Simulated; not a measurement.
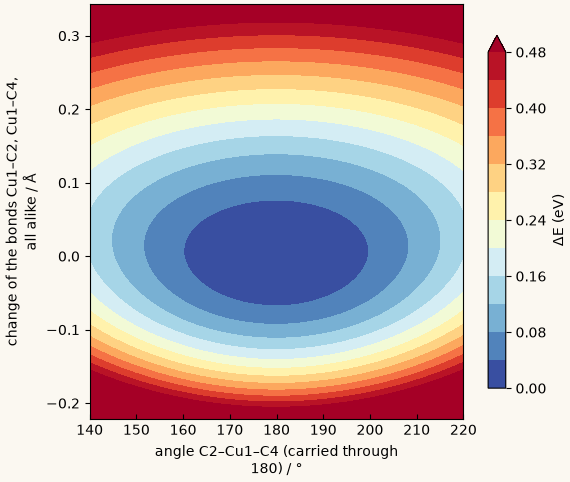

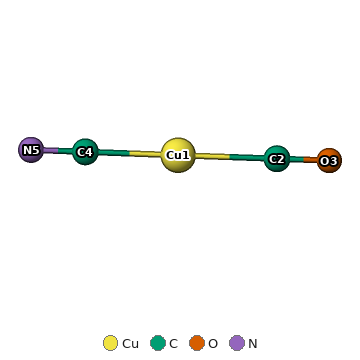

Energy landscape of Cu(CO)(CN) (C₂CuNO). Coordinates scanned: (1) angle C2–Cu1–C4 (carried through 180); (2) change of the bonds Cu1–C2, Cu1–C4, all alike. Nothing is relaxed (all other coordinates rigid). The grid has 9 × 9 points. Points are written as (first, second). Energies are in eV, from the relaxed molecule at the same level. All numbers below come from an electronic-structure code, RHF/def2-TZVP.

In the figure: filled contours, one colour for all values above the top of the scale. Between grid points the surface is interpolated. The second picture is the structure at the lowest point.

### Where are the wells?

The lowest grid point is at (180°, −0.010 Å), 0.0008 eV from the relaxed molecule at the same level. No other kind of well shows on this grid. The highest grid point, (220°, −0.222 Å), lies 0.850 eV above the lowest. Round the minimum the two coordinates are nearly uncoupled.

The values on the grid:

| second ↓, first → | 140 | 150 | 160 | 170 | 180 | 190 | 200 | 210 | 220 |
| --- | --- | --- | --- | --- | --- | --- | --- | --- | --- |
| 0.343 | 0.593 | 0.570 | 0.552 | 0.541 | 0.537 | 0.541 | 0.552 | 0.570 | 0.593 |
| 0.272 | 0.443 | 0.414 | 0.392 | 0.378 | 0.374 | 0.378 | 0.392 | 0.415 | 0.444 |
| 0.201 | 0.314 | 0.277 | 0.250 | 0.233 | 0.227 | 0.233 | 0.250 | 0.278 | 0.314 |
| 0.131 | 0.215 | 0.170 | 0.136 | 0.115 | 0.107 | 0.115 | 0.136 | 0.170 | 0.216 |
| 0.060 | 0.158 | 0.102 | 0.060 | 0.034 | 0.025 | 0.034 | 0.060 | 0.102 | 0.159 |
| −0.010 | 0.162 | 0.093 | 0.043 | 0.011 | 0.001 | 0.012 | 0.043 | 0.094 | 0.163 |
| −0.081 | 0.253 | 0.170 | 0.109 | 0.072 | 0.059 | 0.072 | 0.110 | 0.171 | 0.254 |
| −0.151 | 0.464 | 0.365 | 0.293 | 0.249 | 0.234 | 0.249 | 0.294 | 0.367 | 0.465 |
| −0.222 | 0.849 | 0.733 | 0.649 | 0.597 | 0.580 | 0.598 | 0.650 | 0.735 | 0.851 |

Each point was launched as `dft run input.yaml --threads 1 --pin off --max-ram 2560MiB --backend cpu --events-out ev --progress --plain --runs-dir out`. Time for the 81 points that were run: 8.2 min on 1 thread of Arm Neoverse V2 (shared host).
